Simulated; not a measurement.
## Electronic structure of C7H10 (SMILES C1=CC2CCC1C2) in real space

Input

```
crystal:
  periodic: [false, false, false]
  atoms:
    - {symbol: C, position_ang: [-1.210940, -0.676765, 0.829744]}
    - {symbol: C, position_ang: [-0.003593, -1.153978, 1.131306]}
    - {symbol: C, position_ang: [1.016910, -0.192871, 0.569938]}
    - {symbol: C, position_ang: [0.952823, -0.363113, -0.973472]}
    - {symbol: C, position_ang: [-0.448264, 0.190894, -1.323439]}
    - {symbol: C, position_ang: [-1.011593, 0.609037, 0.063313]}
    - {symbol: C, position_ang: [0.264431, 1.133498, 0.732990]}
    - {symbol: H, position_ang: [-2.164319, -1.168251, 0.978961]}
    - {symbol: H, position_ang: [0.227719, -2.113699, 1.576432]}
    - {symbol: H, position_ang: [2.020622, -0.253263, 0.989149]}
    - {symbol: H, position_ang: [1.740830, 0.222804, -1.453111]}
    - {symbol: H, position_ang: [1.085729, -1.403827, -1.272206]}
    - {symbol: H, position_ang: [-0.376539, 1.060164, -1.981874]}
    - {symbol: H, position_ang: [-1.086274, -0.544916, -1.814882]}
    - {symbol: H, position_ang: [-1.866113, 1.283280, 0.018438]}
    - {symbol: H, position_ang: [0.111791, 1.407944, 1.778225]}
    - {symbol: H, position_ang: [0.727780, 1.962863, 0.190588]}
basis:
  gaussian: {orbitals: def2-TZVPP}
hamiltonian: {xc: pbe0, dispersion: d4}
output: {orbitals: {seedname: orbitals}}
```

Launched as:

```sh
dft run in.yaml --threads 2 --pin off --events-out ev --progress --plain --max-ram 22528MiB --backend cuda --devices 0, --max-vram 18GiB
```

Geometry: PBE0-D4/def2-TZVP.

These are results of RKS PBE0-D4/def2-TZVPP, not measurements.

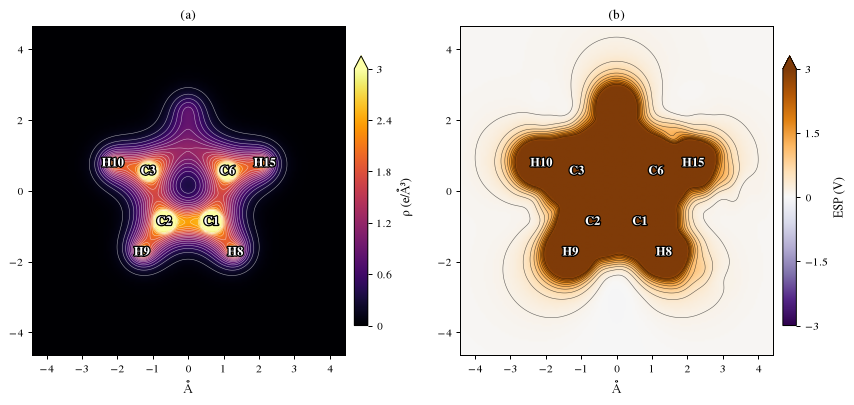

Figure 1. (a) total electron density; (b) molecular electrostatic potential on the plane of atoms C2, C1 and H8.

**Describe what can be read from this map.**

- Atoms in the plane: C and H.
- C–C (1.33 Å): the density is about 2.4 e/Å³ at the midpoint.
- C–H (1.08 Å): ρ is about 2 e/Å³ halfway.
- C–C (1.51 Å): ρ is about 1.7 e/Å³ halfway.
- The potential has no marked negative region in this plane.

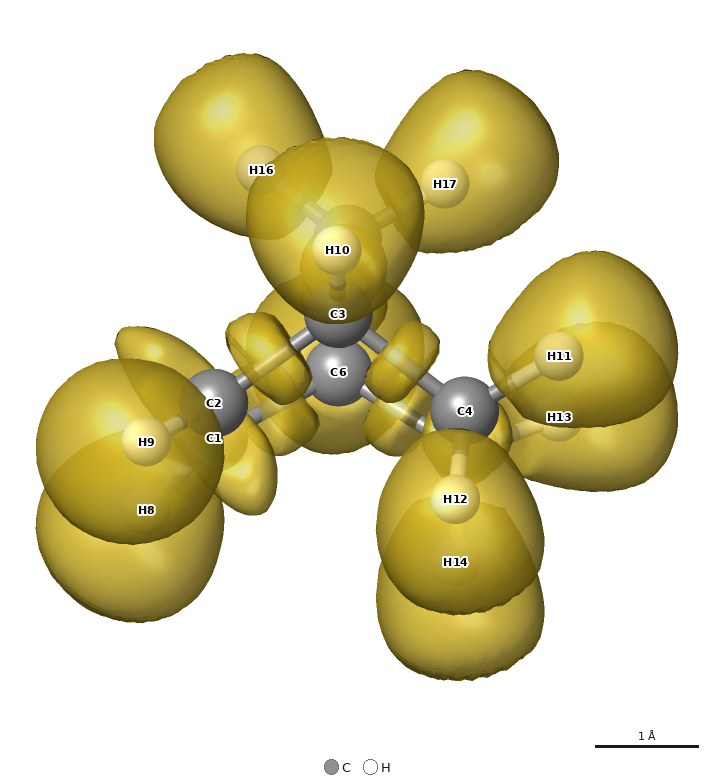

Figure 2. Isosurface of the electron localisation function at 0.8 (yellow), seen from one side. Core shells and regions of very low density are left out.

**Describe the localisation domains.**

At this value the surface marks out eight regions between bonded C–C atoms (shared pairs) and ten regions around hydrogen nuclei. Along the contacts the grid gives the following. C–C (1.33 Å): the ELF peaks at about 0.90 between the atoms; a short, multiple covalent bond. C–H (1.08 Å): the ELF climbs to about 1 towards the hydrogen, as it does in any bond to H (an ordinary covalent bond to hydrogen).

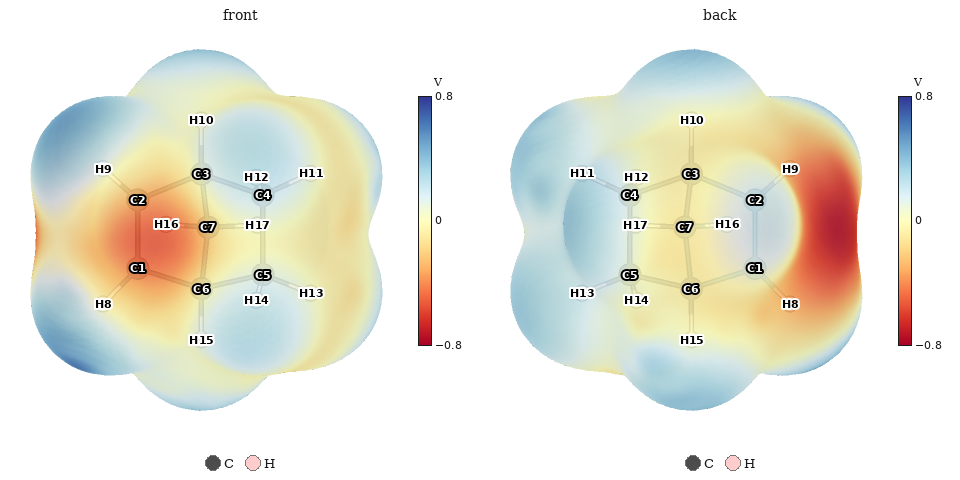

Figure 3. The molecular electrostatic potential painted on the density surface at 0.001 e/bohr³, seen from the front and from behind; red is negative and blue positive.

**Describe the electrostatic potential map.**

The most negative region (about −0.7 V, or −16 kcal/mol for a unit charge) lies over the π face of C1 and C2, the most positive (about +0.5 V, or +12 kcal/mol for a unit charge) over H8 and H9.

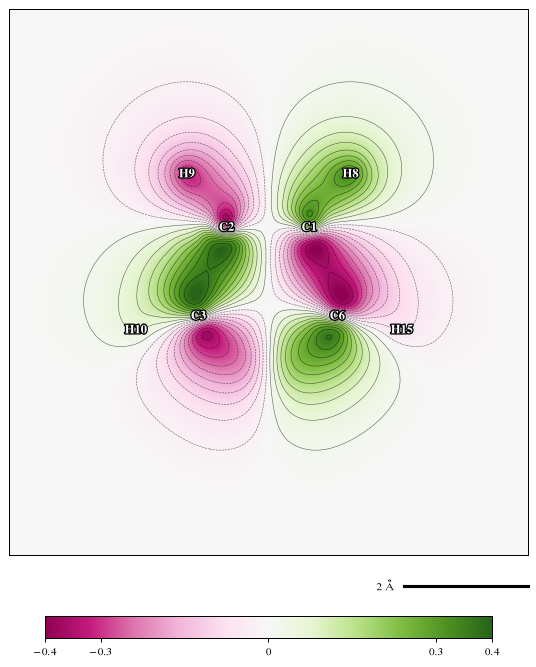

Figure 4. The HOMO−1 on the plane of atoms C1, C2 and H9 (values in Å⁻³ᐟ²; the overall sign is arbitrary).

**Where does this orbital lie, and at what energy?**

By Hirshfeld shares it lies mainly on C3 (about 10 %), C6 (about 10 %), C5 (about 10 %), C4 (about 10 %), C7 (about 10 %), C2 (about 10 %) and C1 (about 10 %). Its energy is −8.47 eV.

Run time: the PBE0-D4/def2-TZVPP single point behind this (17 atoms in its input) needed 2.6 s (wall time) on one NVIDIA H100 GPU, with 2 threads of AMD EPYC 7R13. The host and GPU were shared with other jobs. The program was a development build.
